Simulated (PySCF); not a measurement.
# Run report: C2H8N2OSi, NMR shielding calculation

System: C2H8N2OSi, SMILES C[Si@H](N)C(N)=O.
Method: GIAO PBE0/pcSseg-1 NMR shielding, non-relativistic, gas phase (PySCF 2.14.0).

The geometry comes from this level: GFN2-xTB. Figures and captions count atoms from 1; the log counts them from 0 in places.

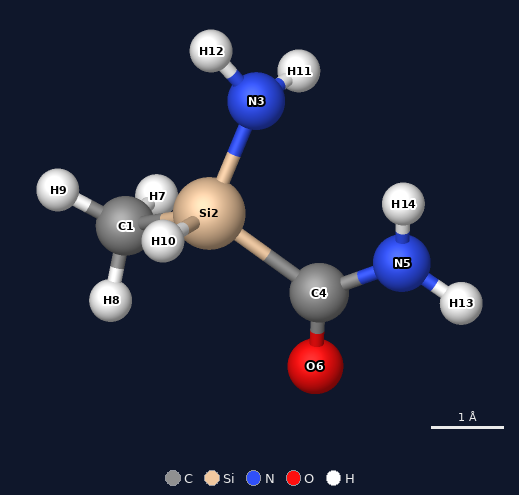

The input geometry (ball-and-stick view, seen at a tilt; atoms are numbered from 1 in the order of the input). Bond lengths as drawn: C–H 1.09 Å, C–N 1.35 Å, C–O 1.22 Å, C–Si 1.90 to 1.92 Å, H–N 1.00 to 1.01 Å, H–Si 1.47 Å and N–Si 1.74 Å.

### Summary

```tsv
quantity	value
outcome	converged
total energy	−554.840689 hartree
HOMO	−6.66 eV
LUMO	0.08 eV
dipole moment	4.00 D
isotropic shielding, C	3.4 to 187.3 ppm
isotropic shielding, Si	381.3 ppm
isotropic shielding, N	135.8 to 249.8 ppm
isotropic shielding, O	−158.3 ppm
isotropic shielding, H	25.5 to 31.6 ppm
hardware	1 CPU thread, shared host
wall time	12 s
peak memory	0.82 GiB
```

### The input
```
{"job": {"xc": "PBE0", "basis": "pcSseg-1", "kind": "nmr", "pop": false}, "charge": 0, "multiplicity": 1}
C     -1.877886    -0.877120    -0.072242
Si    -0.440550     0.262837     0.420509
N     -0.120952     1.639816    -0.589403
C      1.189917    -0.755417     0.372969
N      2.316865    -0.064324     0.086930
O      1.222436    -1.950432     0.604056
H     -1.805309    -1.183302    -1.113643
H     -1.872572    -1.780842     0.529022
H     -2.841631    -0.392542     0.062783
H     -0.629887     0.836915     1.757527
H      0.156215     1.476266    -1.546209
H     -0.791880     2.392270    -0.572640
H      3.210820    -0.532336     0.097669
H      2.283738     0.927737    -0.059495
```

The first line tells a small driver script what to run in PySCF; the rest is the geometry in Å.

Launched with:
```bash
OMP_NUM_THREADS=1 python <driver script> task.json out
```

### The program's output
```
coarse grid: 11968 points
cycle   1  E = -554.6268295871  dE =  7.021e-01  |g| = 9.177e-01  |ddm| = 3.302e+00
cycle   2  E = -554.0657936567  dE =  5.610e-01  |g| = 1.878e+00  |ddm| = 2.296e+00
cycle   3  E = -554.7821906822  dE = -7.164e-01  |g| = 3.025e-01  |ddm| = 1.800e+00
cycle   4  E = -554.8001187179  dE = -1.793e-02  |g| = 8.773e-02  |ddm| = 2.620e-01
cycle   5  E = -554.8015210028  dE = -1.402e-03  |g| = 2.488e-02  |ddm| = 7.087e-02
cycle   6  E = -554.8016587763  dE = -1.378e-04  |g| = 6.643e-03  |ddm| = 2.330e-02
cycle   7  E = -554.8016688456  dE = -1.007e-05  |g| = 1.496e-03  |ddm| = 6.245e-03
cycle   8  E = -554.8016693119  dE = -4.663e-07  |g| = 4.805e-04  |ddm| = 1.811e-03
final grid: 110512 points
cycle   9  E = -554.8406573736  dE = -9.916e-06  |g| = 1.268e-02  |ddm| = 1.954e-02
cycle  10  E = -554.8405774662  dE =  7.991e-05  |g| = 2.402e-02  |ddm| = 2.344e-02
cycle  11  E = -554.8406872826  dE = -1.098e-04  |g| = 2.890e-03  |ddm| = 1.690e-02
cycle  12  E = -554.8406889782  dE = -1.696e-06  |g| = 2.404e-04  |ddm| = 2.119e-03
cycle  13  E = -554.8406889876  dE = -9.408e-09  |g| = 1.342e-04  |ddm| = 3.256e-04
cycle  14  E = -554.8406889915  dE = -3.916e-09  |g| = 2.746e-05  |ddm| = 1.190e-04
cycle  15  E = -554.8406889917  dE = -1.523e-10  |g| = 8.518e-06  |ddm| = 2.802e-05
```

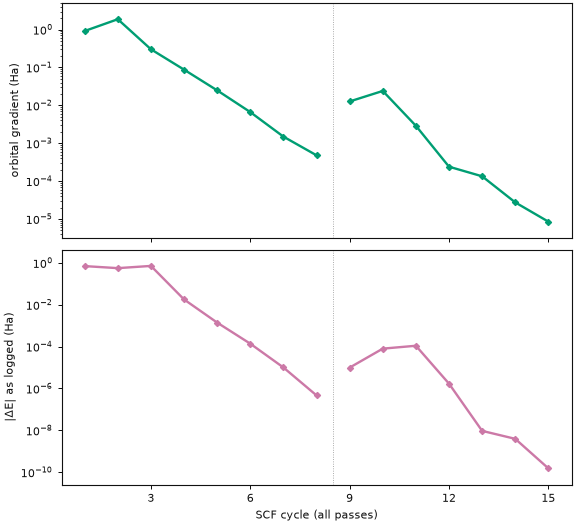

Convergence of the self-consistent field: orbital gradient and size of the energy change against the SCF cycle. The dotted line marks the change from a coarse to the final integration grid. The first 8 cycles use a coarse grid, the final grid takes over at cycle 9, and the field converges after 15 cycles in all.

```
converged SCF energy = -554.8406889917

GIAO shielding tensors (ppm)
atom      isotropic    diamagn.    paramagn.     s11        s22        s33       span
  0 C      187.336     255.200     -67.864    179.060    188.835    194.114     15.054
  1 Si     381.341     880.944    -499.603    308.664    402.388    432.970    124.305
  2 N      249.776     318.939     -69.164    226.216    256.990    266.120     39.904
  3 C        3.368     252.393    -249.025    -83.725     -6.332    100.160    183.885
  4 N      135.833     323.113    -187.280     11.035    161.247    235.218    224.183
  5 O     -158.330     400.440    -558.770   -566.658   -247.373    339.039    905.697
  6 H       31.595      31.788      -0.192     27.911     29.094     37.781      9.870
  7 H       31.039      30.772       0.267     26.004     28.679     38.434     12.430
  8 H       31.540      30.112       1.428     27.585     28.807     38.228     10.643
  9 H       26.880      29.807      -2.927     23.467     25.624     31.549      8.082
 10 H       31.483      32.773      -1.289     25.254     27.594     41.602     16.348
 11 H       31.260      30.894       0.366     24.071     26.955     42.755     18.684
 12 H       26.552      30.118      -3.566     21.171     24.060     34.426     13.256
 13 H       25.493      32.930      -7.437     20.055     26.941     29.482      9.427
```

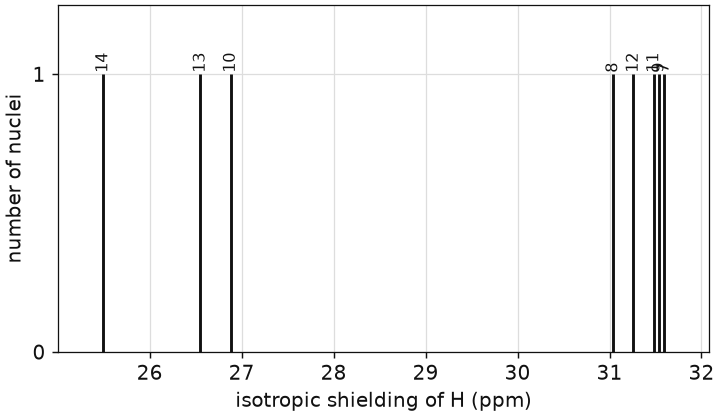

Isotropic shieldings of the hydrogen nuclei in this fixed geometry, labelled by atom number; shielding grows to the right, so chemical shift grows to the left. The least shielded is H14 (25.5 ppm), the most shielded H7 (31.6 ppm).

Hardware: one thread of Arm Neoverse V1. The machine was shared with other jobs.
